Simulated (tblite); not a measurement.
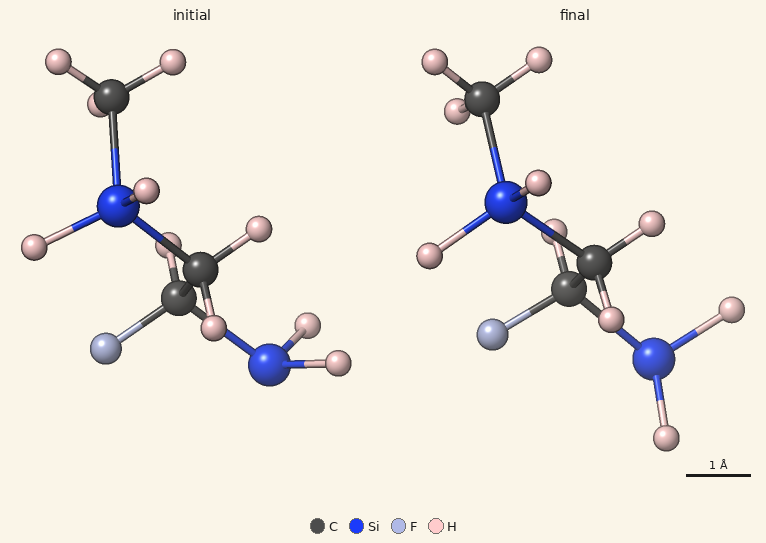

The structure of C3H10FSi2 (multiplicity 2) before (left) and after (right) a relaxation, at one scale.

A ball-and-stick model, seen from a free direction.

All numbers below come from tblite 0.8.0, GFN2-xTB geometry optimisation, gas phase. 

What changed between the two?

An H atom moves most after the best rigid fit: 1.54 Å. By element the largest moves are H 1.54 Å, Si 0.26 Å, F 0.24 Å, C 0.20 Å. Among the contacts that change: C–Si 1.835 → 1.913 Å, C–Si 1.872 → 1.917 Å, C–H 1.125 → 1.091 Å, C–C 1.490 → 1.524 Å. Among the angles between lasting bonds that change: H–Si–H 105.1° → 114.4°, C–Si–H 114.4° → 109.7°, C–C–Si 107.7° → 112.4°. Among other motions, groups turn about C–Si by about 60°. The energy falls by 9.60 kcal/mol in 144 geometry steps. Cost: 0.95 s on 1 thread of Arm Neoverse V1 (shared host).
